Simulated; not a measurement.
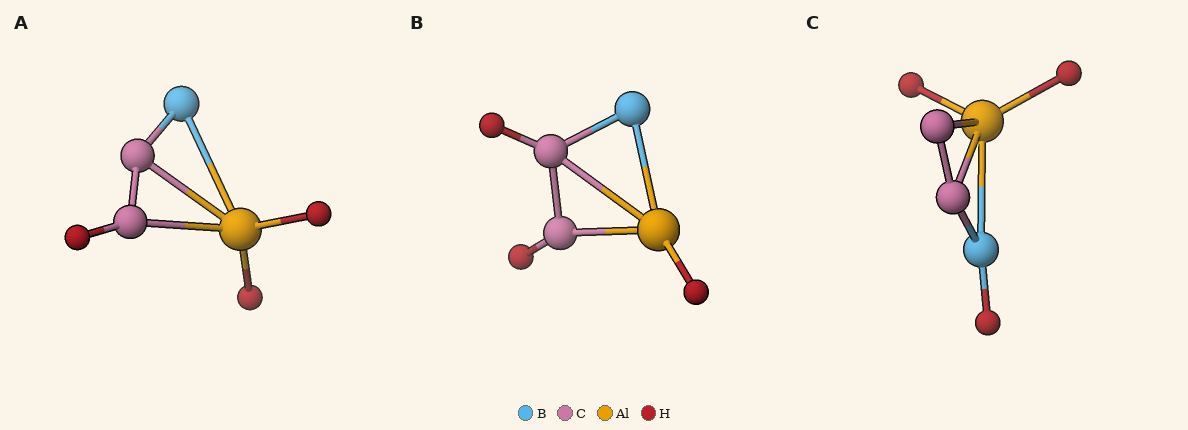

3 stationary structures of one formula. The species has charge −1 and is a spin singlet. Geometries: PBE0-D4/def2-TZVPD. Electronic energies: RHF-CCSD(T) (frozen core)/def2-TZVPPD, without zero-point energy. No frequency run is at hand to confirm each as a minimum. Each is one conformer, not always the lowest.

Which is lowest in energy, and by how much?

Answer. C is lowest (Cs); A lies 0.788 eV above it (Cs), B lies 1.390 eV above it (C1).

Run times: 3 timed runs behind this (CCSD(T)/def2-TZVPPD; inputs of 7 atoms) took 54 to 62 s of wall time each, on 2 threads of Arm Neoverse V2. The hosts were shared with other jobs. The program was a development build.
